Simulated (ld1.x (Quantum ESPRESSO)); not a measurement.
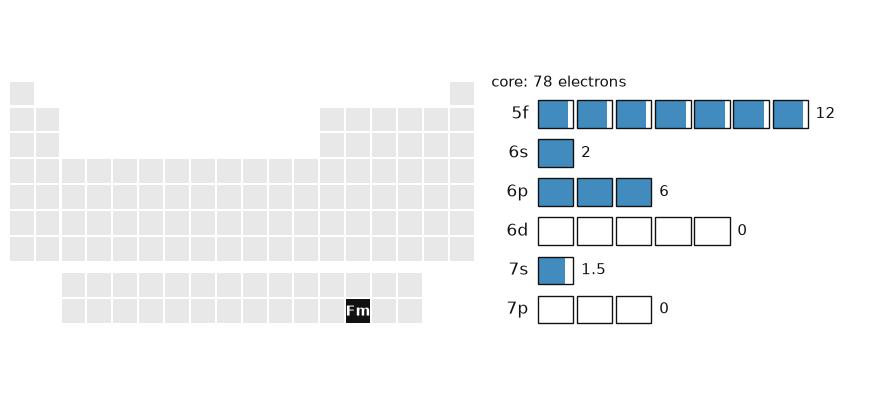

Left, the place of fermium in the periodic table; right, the valence shells of the reference configuration: a box for each of the 2l + 1 orbitals, shaded by the share of the shell that is filled, with the electron count at the right.

**Pseudopotential generation: Fm (part 1 of 2)**

System: fermium (Fm, Z = 100), core [Xe] 4f14 5d10, reference valence 5f12 6s2 6p6 6d0 7s1.5 7p0 (an ion of charge +0.5), valence charge 22.
Method: TM potential, LDA (PZ), scalar-relativistic, made with ld1.x (Quantum ESPRESSO) 7.5.

Input file:
```
 &input
   title='Fm', zed=100., rel=1, dft='PZ', iswitch=3,
   config='[Rn] 5f12 6d0 7s1.5 7p0',
   nld=4, rlderiv=4.05, eminld=-7.0, emaxld=5.0, deld=0.02
 /
 &inputp
   pseudotype=2, tm=.true., lloc=0,
   nlcc=.false.,
   file_pseudopw='Fm.UPF', file_wfcaegen='ae.wfc', file_wfcncgen='nc.wfc', file_beta='beta', file_chi='chi'
 /
4
6P  2  1   6.00   0.00  2.70  2.70  0.0
6D  3  2   0.00   0.00  3.75  3.75  0.0
5F  4  3  12.00   0.00  1.20  1.20  0.0
6S  1  0   2.00   0.00  1.22  1.22  0.0
 &test
   configts(1)='5f12 6s2 6p6 6d0 7s1.5 7p0'
 /
```

Input of the test run:
```
 &input
   title='Fm', zed=100., rel=1, dft='PZ', iswitch=2,
   config='[Rn] 5f12 6d0 7s1.5 7p0'
 /
 &test
   file_pseudo='Fm.UPF', nconf=10,
   configts(1)='5f12 6s2 6p6 6d0 7s1.5 7p0',
   configts(2)='5f12 6s2 6p6 6d0 7s2 7p0',
   configts(3)='5f12 6s2 6p6 6d0 7s1 7p0',
   configts(4)='5f12 6s2 6p6 6d0 7s0 7p0',
   configts(5)='5f12 6s2 6p6 6d0 7s0 7p2',
   configts(6)='5f11 6s2 6p6 6d1 7s1 7p0',
   configts(7)='5f12 6s1 6p6 6d0 7s2 7p0',
   configts(8)='5f12 6s2 6p6 6d1 7s0 7p0',
   configts(9)='5f12 6s2 6p6 6d0 7s1.5 7p0', lsdts(9)=1,
   configts(10)='5f12 6s2 6p6 6d0 7s2 7p0', lsdts(10)=1
 /
```

Launched with:
```bash
ld1.x < Fm.in > Fm.out
```

Log:
```
     Program LD1 v.7.5
     --------------------------- All-electron run ----------------------------

     Fm
     scalar relativistic calculation

     atomic number is100.00
     dft =PZ   lsd =0 sic =0 latt =0  beta=0.20 tr2=1.0E-14
     Exchange-correlation= PZ
                           (   1   1   0   0   0   0   0)
     mesh =1297 r(mesh) =  98.97129 a.u. xmin = -7.00 dx = 0.01250
     1 Ry =  13.60569312 eV, c = 137.03599908

     n l     nl                  e(Ry)          e(Ha)          e(eV)
     1 0     1S 1( 2.00)    -10502.4380     -5251.2190   -142892.9486
     2 0     2S 1( 2.00)     -2029.5260     -1014.7630    -27613.1085
     2 1     2P 1( 6.00)     -1627.4391      -813.7196    -22142.4374
     3 0     3S 1( 2.00)      -525.7153      -262.8576     -7152.7204
     3 1     3P 1( 6.00)      -416.3765      -208.1882     -5665.0908
     4 0     4S 1( 2.00)      -140.2423       -70.1211     -1908.0935
     4 1     4P 1( 6.00)      -104.7082       -52.3541     -1424.6270
     3 2     3D 1(10.00)      -334.3812      -167.1906     -4549.4885
     5 0     5S 1( 2.00)       -32.3990       -16.1995      -440.8113
     5 1     5P 1( 6.00)       -20.9744       -10.4872      -285.3708
     4 2     4D 1(10.00)       -73.4946       -36.7473      -999.9454
     6 0     6S 1( 2.00)        -4.6806        -2.3403       -63.6831
     5 2     5D 1(10.00)       -10.2755        -5.1377      -139.8050
     4 3     4F 1(14.00)       -41.9010       -20.9505      -570.0925
     6 1     6P 1( 6.00)        -2.0907        -1.0454       -28.4460
     5 3     5F 1(12.00)        -0.6201        -0.3101        -8.4373
     6 2     6D 1( 0.00)        -0.2532        -0.1266        -3.4448
     7 0     7S 1( 1.50)        -0.5136        -0.2568        -6.9873
     7 1     7P 1( 0.00)        -0.2182        -0.1091        -2.9687

     final scf error:  6.8E-16 reached in  30 iterations

     Etot =  -69433.532133 Ry,  -34716.766067 Ha, -944691.330649 eV

     Ekin =   85304.983304 Ry,   42652.491652 Ha, 1160633.424691 eV
     Encl = -179178.409582 Ry,  -89589.204791 Ha,-2437846.455033 eV
     Eh   =   25508.513427 Ry,   12754.256714 Ha,  347061.005715 eV
     Exc  =   -1068.619282 Ry,    -534.309641 Ha,  -14539.306022 eV

     normalization and overlap integrals

     s(1S/1S) =  1.000000  <r> =   0.0120  <r2> =    0.0002  r(max) =   0.0069
     s(2S/2S) =  1.000000  <r> =   0.0502  <r2> =    0.0030  r(max) =   0.0421
     s(2P/2P) =  1.000000  <r> =   0.0481  <r2> =    0.0028  r(max) =   0.0372
     s(3S/3S) =  1.000000  <r> =   0.1300  <r2> =    0.0194  r(max) =   0.1203
     s(3P/3P) =  1.000000  <r> =   0.1364  <r2> =    0.0216  r(max) =   0.1249
     s(4S/4S) =  1.000000  <r> =   0.2792  <r2> =    0.0879  r(max) =   0.2678
     s(4P/4P) =  1.000000  <r> =   0.3050  <r2> =    0.1055  r(max) =   0.2886
     s(3D/3D) =  1.000000  <r> =   0.1247  <r2> =    0.0182  r(max) =   0.1023
     s(5S/5S) =  1.000000  <r> =   0.5656  <r2> =    0.3576  r(max) =   0.5392
     s(5P/5P) =  1.000000  <r> =   0.6430  <r2> =    0.4642  r(max) =   0.6110
     s(4D/4D) =  1.000000  <r> =   0.3151  <r2> =    0.1141  r(max) =   0.2922
     s(6S/6S) =  1.000000  <r> =   1.2498  <r2> =    1.7481  r(max) =   1.1415
     s(5D/5D) =  1.000000  <r> =   0.7433  <r2> =    0.6276  r(max) =   0.6753
     s(4F/4F) =  1.000000  <r> =   0.3047  <r2> =    0.1078  r(max) =   0.2484
     s(6P/6P) =  1.000000  <r> =   1.6094  <r2> =    2.9323  r(max) =   1.3942
     s(5F/5F) =  1.000000  <r> =   1.1224  <r2> =    1.5829  r(max) =   0.8248
     s(6D/6D) =  1.000000  <r> =   3.3134  <r2> =   13.4097  r(max) =   2.2987
     s(7S/7S) =  1.000000  <r> =   3.6038  <r2> =   14.6742  r(max) =   3.0643
     s(7P/7P) =  1.000000  <r> =   5.3095  <r2> =   31.9690  r(max) =   4.5147

     ------------------------ End of All-electron run ------------------------

     --------------------- Generating NC pseudopotential ---------------------

      Generating local pot.: lloc=0, matching radius rcloc =   1.2200

      Wfc   6P  rcut= 2.704  Using Troullier-Martins method

      Wfc   6D  rcut= 3.743  Using Troullier-Martins method

      Wfc   5F  rcut= 1.185  Using Troullier-Martins method

     ------------------- End of pseudopotential generation -------------------

     --------------------------- All-electron run ----------------------------

     Fm
     scalar relativistic calculation

     atomic number is100.00
     dft =PZ   lsd =0 sic =0 latt =0  beta=0.20 tr2=1.0E-14
     Exchange-correlation= PZ
                           (   1   1   0   0   0   0   0)
     mesh =1297 r(mesh) =  98.97129 a.u. xmin = -7.00 dx = 0.01250
     1 Ry =  13.60569312 eV, c = 137.03599908

     n l     nl                  e(Ry)          e(Ha)          e(eV)
     1 0     1S 1( 2.00)    -10502.4380     -5251.2190   -142892.9486
     2 0     2S 1( 2.00)     -2029.5260     -1014.7630    -27613.1085
     2 1     2P 1( 6.00)     -1627.4391      -813.7196    -22142.4374
     3 0     3S 1( 2.00)      -525.7153      -262.8576     -7152.7204
     3 1     3P 1( 6.00)      -416.3765      -208.1882     -5665.0908
     4 0     4S 1( 2.00)      -140.2423       -70.1211     -1908.0935
     4 1     4P 1( 6.00)      -104.7082       -52.3541     -1424.6270
     3 2     3D 1(10.00)      -334.3812      -167.1906     -4549.4885
     5 0     5S 1( 2.00)       -32.3990       -16.1995      -440.8113
     5 1     5P 1( 6.00)       -20.9744       -10.4872      -285.3708
     4 2     4D 1(10.00)       -73.4946       -36.7473      -999.9454
     6 0     6S 1( 2.00)        -4.6806        -2.3403       -63.6831
     5 2     5D 1(10.00)       -10.2755        -5.1377      -139.8050
     4 3     4F 1(14.00)       -41.9010       -20.9505      -570.0925
     6 1     6P 1( 6.00)        -2.0907        -1.0454       -28.4460
     5 3     5F 1(12.00)        -0.6201        -0.3101        -8.4373
     6 2     6D 1( 0.00)        -0.2532        -0.1266        -3.4448
     7 0     7S 1( 1.50)        -0.5136        -0.2568        -6.9873
     7 1     7P 1( 0.00)        -0.2182        -0.1091        -2.9687

     final scf error:  6.8E-16 reached in  30 iterations

     Etot =  -69433.532133 Ry,  -34716.766067 Ha, -944691.330649 eV

     Ekin =   85304.983304 Ry,   42652.491652 Ha, 1160633.424691 eV
     Encl = -179178.409582 Ry,  -89589.204791 Ha,-2437846.455033 eV
     Eh   =   25508.513427 Ry,   12754.256714 Ha,  347061.005715 eV
     Exc  =   -1068.619282 Ry,    -534.309641 Ha,  -14539.306022 eV

     normalization and overlap integrals

     s(1S/1S) =  1.000000  <r> =   0.0120  <r2> =    0.0002  r(max) =   0.0069
     s(2S/2S) =  1.000000  <r> =   0.0502  <r2> =    0.0030  r(max) =   0.0421
     s(2P/2P) =  1.000000  <r> =   0.0481  <r2> =    0.0028  r(max) =   0.0372
     s(3S/3S) =  1.000000  <r> =   0.1300  <r2> =    0.0194  r(max) =   0.1203
     s(3P/3P) =  1.000000  <r> =   0.1364  <r2> =    0.0216  r(max) =   0.1249
     s(4S/4S) =  1.000000  <r> =   0.2792  <r2> =    0.0879  r(max) =   0.2678
     s(4P/4P) =  1.000000  <r> =   0.3050  <r2> =    0.1055  r(max) =   0.2886
     s(3D/3D) =  1.000000  <r> =   0.1247  <r2> =    0.0182  r(max) =   0.1023
     s(5S/5S) =  1.000000  <r> =   0.5656  <r2> =    0.3576  r(max) =   0.5392
     s(5P/5P) =  1.000000  <r> =   0.6430  <r2> =    0.4642  r(max) =   0.6110
     s(4D/4D) =  1.000000  <r> =   0.3151  <r2> =    0.1141  r(max) =   0.2922
     s(6S/6S) =  1.000000  <r> =   1.2498  <r2> =    1.7481  r(max) =   1.1415
     s(5D/5D) =  1.000000  <r> =   0.7433  <r2> =    0.6276  r(max) =   0.6753
     s(4F/4F) =  1.000000  <r> =   0.3047  <r2> =    0.1078  r(max) =   0.2484
     s(6P/6P) =  1.000000  <r> =   1.6094  <r2> =    2.9323  r(max) =   1.3942
     s(5F/5F) =  1.000000  <r> =   1.1224  <r2> =    1.5829  r(max) =   0.8248
     s(6D/6D) =  1.000000  <r> =   3.3134  <r2> =   13.4097  r(max) =   2.2987
     s(7S/7S) =  1.000000  <r> =   3.6038  <r2> =   14.6742  r(max) =   3.0643
     s(7P/7P) =  1.000000  <r> =   5.3095  <r2> =   31.9690  r(max) =   4.5147

     ------------------------ End of All-electron run ------------------------

     Computing logarithmic derivative in   4.05966
     Computing logarithmic derivative in   4.05966
     Computing the partial wave expansion
       no projector for channel:   0
     R is outside the sphere for l=    1 j= 0.00
     R is outside the sphere for l=    2 j= 0.00
     R is outside the sphere for l=    3 j= 0.00

     ---------------------- Testing the pseudopotential ----------------------

     Fm
     scalar relativistic calculation

     atomic number is100.00   valence charge is 22.00
     dft =PZ   lsd =0 sic =0 latt =0  beta=0.20 tr2=1.0E-14
     mesh =1297 r(mesh) =  98.97129 xmin = -7.00 dx = 0.01250

     n l     nl             e AE (Ry)        e PS (Ry)    De AE-PS (Ry)
     4 3     5F   1(12.00)       -0.62013       -0.62009       -0.00004
     1 0     6S   1( 2.00)       -4.68062       -4.68070        0.00008
     2 1     6P   1( 6.00)       -2.09074       -2.09074       -0.00000
     3 2     6D   1( 0.00)       -0.25318       -0.25318        0.00000
     2 0     7S   1( 1.50)       -0.51356       -0.51843        0.00487
     3 1     7P   1( 0.00)       -0.21819       -0.22185        0.00366

     eps = 7.3E-15  iter = 10

     Etot =  -69433.532133 Ry,  -34716.766067 Ha, -944691.330649 eV
     Etotps =  -324.641382 Ry,    -162.320691 Ha,   -4416.971016 eV

     Ekin =     240.097231 Ry,     120.048615 Ha,    3266.689241 eV
     Encl =    -670.928416 Ry,    -335.464208 Ha,   -9128.446141 eV
     Ehrt =     303.906523 Ry,     151.953262 Ha,    4134.858894 eV
     Ecxc =     -29.941512 Ry,     -14.970756 Ha,    -407.375020 eV
     Epseu=    -167.775208 Ry,     -83.887604 Ha,   -2282.697991 eV

     ---------------------- End of pseudopotential test ----------------------
```

Output of the test run (extracts):
```
     ---------------------- Testing the pseudopotential ----------------------

     Fm
     scalar relativistic calculation

     atomic number is100.00   valence charge is 22.00
     dft =PZ   lsd =0 sic =0 latt =0  beta=0.20 tr2=1.0E-14
     mesh =1297 r(mesh) =  98.97129 xmin = -7.00 dx = 0.01250

     n l     nl             e AE (Ry)        e PS (Ry)    De AE-PS (Ry)
     4 3     5F   1(12.00)       -0.62013       -0.62009       -0.00004
     1 0     6S   1( 2.00)       -4.68062       -4.68070        0.00008
     2 1     6P   1( 6.00)       -2.09074       -2.09074       -0.00000
     3 2     6D   1( 0.00)       -0.25318       -0.25318        0.00000
     2 0     7S   1( 1.50)       -0.51356       -0.51843        0.00487
     3 1     7P   1( 0.00)       -0.21819       -0.22185        0.00366

     eps = 7.2E-15  iter = 10

     Etot =  -69433.532133 Ry,  -34716.766067 Ha, -944691.330647 eV
     Etotps =  -324.641382 Ry,    -162.320691 Ha,   -4416.971016 eV

     Ekin =     240.097231 Ry,     120.048615 Ha,    3266.689241 eV
     Encl =    -670.928416 Ry,    -335.464208 Ha,   -9128.446141 eV
     Ehrt =     303.906523 Ry,     151.953262 Ha,    4134.858894 eV
     Ecxc =     -29.941512 Ry,     -14.970756 Ha,    -407.375020 eV
     Epseu=    -167.775208 Ry,     -83.887604 Ha,   -2282.697991 eV

     ---------------------- End of pseudopotential test ----------------------

     ---------------------- Testing the pseudopotential ----------------------

     Fm
     scalar relativistic calculation

     atomic number is100.00   valence charge is 22.00
     dft =PZ   lsd =0 sic =0 latt =0  beta=0.20 tr2=1.0E-14
     mesh =1297 r(mesh) =  98.97129 xmin = -7.00 dx = 0.01250

     n l     nl             e AE (Ry)        e PS (Ry)    De AE-PS (Ry)
     4 3     5F   1(12.00)       -0.37702       -0.37559       -0.00144
     1 0     6S   1( 2.00)       -4.43604       -4.43459       -0.00145
     2 1     6P   1( 6.00)       -1.84672       -1.84543       -0.00129
     3 2     6D   1( 0.00)       -0.04950       -0.04882       -0.00069
     2 0     7S   1( 2.00)       -0.31331       -0.31685        0.00354
     3 1     7P   1( 0.00)       -0.06511       -0.06705        0.00194

     eps = 9.0E-16  iter = 14

     Etot =  -69433.738031 Ry,  -34716.869016 Ha, -944694.132032 eV
     Etotps =  -324.849549 Ry,    -162.424775 Ha,   -4419.803277 eV
     dEtot_ae =      -0.205898 Ry
     dEtot_ps =      -0.208167 Ry,   Delta E=       0.002269 Ry

     Ekin =     239.961152 Ry,     119.980576 Ha,    3264.837793 eV
     Encl =    -676.342262 Ry,    -338.171131 Ha,   -9202.105260 eV
     Ehrt =     309.206339 Ry,     154.603170 Ha,    4206.966564 eV
     Ecxc =     -30.106894 Ry,     -15.053447 Ha,    -409.625160 eV
     Epseu=    -167.567885 Ry,     -83.783942 Ha,   -2279.877215 eV

     ---------------------- End of pseudopotential test ----------------------

     ---------------------- Testing the pseudopotential ----------------------

     Fm
     scalar relativistic calculation

     atomic number is100.00   valence charge is 22.00
     dft =PZ   lsd =0 sic =0 latt =0  beta=0.20 tr2=1.0E-14
     mesh =1297 r(mesh) =  98.97129 xmin = -7.00 dx = 0.01250

     n l     nl             e AE (Ry)        e PS (Ry)    De AE-PS (Ry)
     4 3     5F   1(12.00)       -0.88492       -0.88641        0.00149
     1 0     6S   1( 2.00)       -4.94726       -4.94902        0.00176
     2 1     6P   1( 6.00)       -2.35617       -2.35756        0.00139
     3 2     6D   1( 0.00)       -0.47989       -0.48078        0.00089
     2 0     7S   1( 1.00)       -0.72703       -0.73339        0.00637  !
     3 1     7P   1( 0.00)       -0.38688       -0.39261        0.00573  !

     eps = 7.5E-15  iter =  9

     Etot =  -69433.222675 Ry,  -34716.611338 Ha, -944687.120263 eV
     Etotps =  -324.328891 Ry,    -162.164446 Ha,   -4412.719363 eV
     dEtot_ae =       0.309458 Ry
     dEtot_ps =       0.312491 Ry,   Delta E=      -0.003033 Ry

     Ekin =     240.250978 Ry,     120.125489 Ha,    3268.781075 eV
     Encl =    -665.021341 Ry,    -332.510670 Ha,   -9048.076281 eV
     Ehrt =     298.251624 Ry,     149.125812 Ha,    4057.920064 eV
     Ecxc =     -29.764429 Ry,     -14.882214 Ha,    -404.965686 eV
     Epseu=    -168.045723 Ry,     -84.022861 Ha,   -2286.378534 eV

     ---------------------- End of pseudopotential test ----------------------

     ---------------------- Testing the pseudopotential ----------------------

     Fm
     scalar relativistic calculation

     atomic number is100.00   valence charge is 22.00
     dft =PZ   lsd =0 sic =0 latt =0  beta=0.20 tr2=1.0E-14
     mesh =1297 r(mesh) =  98.97129 xmin = -7.00 dx = 0.01250

     n l     nl             e AE (Ry)        e PS (Ry)    De AE-PS (Ry)
     4 3     5F   1(12.00)       -1.46633       -1.47146        0.00514  !
     1 0     6S   1( 2.00)       -5.53364       -5.53943        0.00579  !
     2 1     6P   1( 6.00)       -2.93772       -2.94232        0.00460
     3 2     6D   1( 0.00)       -0.97448       -0.97760        0.00312
     2 0     7S   1( 0.00)       -1.16798       -1.17854        0.01056  !
     3 1     7P   1( 0.00)       -0.72749       -0.73994        0.01245  !

     eps = 5.5E-15  iter =  9

     Etot =  -69432.274701 Ry,  -34716.137351 Ha, -944674.222415 eV
     Etotps =  -323.372001 Ry,    -161.686000 Ha,   -4399.700208 eV
     dEtot_ae =       1.257432 Ry
     dEtot_ps =       1.269381 Ry,   Delta E=      -0.011949 Ry

     Ekin =     240.627312 Ry,     120.313656 Ha,    3273.901365 eV
     Encl =    -652.012044 Ry,    -326.006022 Ha,   -8871.075777 eV
     Ehrt =     286.208956 Ry,     143.104478 Ha,    3894.071218 eV
     Ecxc =     -29.400997 Ry,     -14.700499 Ha,    -400.020944 eV
     Epseu=    -168.795228 Ry,     -84.397614 Ha,   -2296.576071 eV

     ---------------------- End of pseudopotential test ----------------------

     ---------------------- Testing the pseudopotential ----------------------

     Fm
     scalar relativistic calculation

     atomic number is100.00   valence charge is 22.00
     dft =PZ   lsd =0 sic =0 latt =0  beta=0.20 tr2=1.0E-14
     mesh =1297 r(mesh) =  98.97129 xmin = -7.00 dx = 0.01250

     n l     nl             e AE (Ry)        e PS (Ry)    De AE-PS (Ry)
     4 3     5F   1(12.00)       -0.64710       -0.64040       -0.00670  !
     1 0     6S   1( 2.00)       -4.71140       -4.70551       -0.00589  !
     2 1     6P   1( 6.00)       -2.11831       -2.11228       -0.00603  !
     3 2     6D   1( 0.00)       -0.23233       -0.22832       -0.00401
     2 0     7S   1( 0.00)       -0.47451       -0.47664        0.00214
     3 1     7P   1( 2.00)       -0.17160       -0.17340        0.00180

     eps = 4.1E-15  iter = 13

     Etot =  -69433.188646 Ry,  -34716.594323 Ha, -944686.657272 eV
     Etotps =  -324.297629 Ry,    -162.148815 Ha,   -4412.294023 eV
     dEtot_ae =       0.343487 Ry
     dEtot_ps =       0.343753 Ry,   Delta E=      -0.000266 Ry

     Ekin =     240.531690 Ry,     120.265845 Ha,    3272.600362 eV
     Encl =    -670.446058 Ry,    -335.223029 Ha,   -9121.883317 eV
     Ehrt =     303.549972 Ry,     151.774986 Ha,    4130.007761 eV
     Ecxc =     -29.872060 Ry,     -14.936030 Ha,    -406.430075 eV
     Epseu=    -168.061174 Ry,     -84.030587 Ha,   -2286.588755 eV

     ---------------------- End of pseudopotential test ----------------------

     ---------------------- Testing the pseudopotential ----------------------

     Fm
     scalar relativistic calculation

     atomic number is100.00   valence charge is 22.00
     dft =PZ   lsd =0 sic =0 latt =0  beta=0.20 tr2=1.0E-14
     mesh =1297 r(mesh) =  98.97129 xmin = -7.00 dx = 0.01250

     n l     nl             e AE (Ry)        e PS (Ry)    De AE-PS (Ry)
     4 3     5F   1(11.00)       -1.22125       -1.22545        0.00420
     1 0     6S   1( 2.00)       -5.24484       -5.24384       -0.00100
     2 1     6P   1( 6.00)       -2.58378       -2.59267        0.00889  !
     3 2     6D   1( 1.00)       -0.57945       -0.57649       -0.00296
     2 0     7S   1( 1.00)       -0.79376       -0.80263        0.00887  !
     3 1     7P   1( 0.00)       -0.42236       -0.43208        0.00972  !

     eps = 5.6E-15  iter = 13

     Etot =  -69432.696658 Ry,  -34716.348329 Ha, -944679.963425 eV
     Etotps =  -323.803408 Ry,    -161.901704 Ha,   -4405.569795 eV
     dEtot_ae =       0.835475 Ry
     dEtot_ps =       0.837974 Ry,   Delta E=      -0.002499 Ry

     Ekin =     232.373592 Ry,     116.186796 Ha,    3161.603784 eV
     Encl =    -657.916471 Ry,    -328.958236 Ha,   -8951.409606 eV
     Ehrt =     292.054814 Ry,     146.027407 Ha,    3973.608174 eV
     Ecxc =     -29.196070 Ry,     -14.598035 Ha,    -397.232763 eV
     Epseu=    -161.119273 Ry,     -80.559636 Ha,   -2192.139384 eV

     ---------------------- End of pseudopotential test ----------------------
```

(Continued in part 2.) Outcome of the run: generated.

Run time: the calculation behind this needed 3.1 s (wall time) on one thread (processor not recorded).
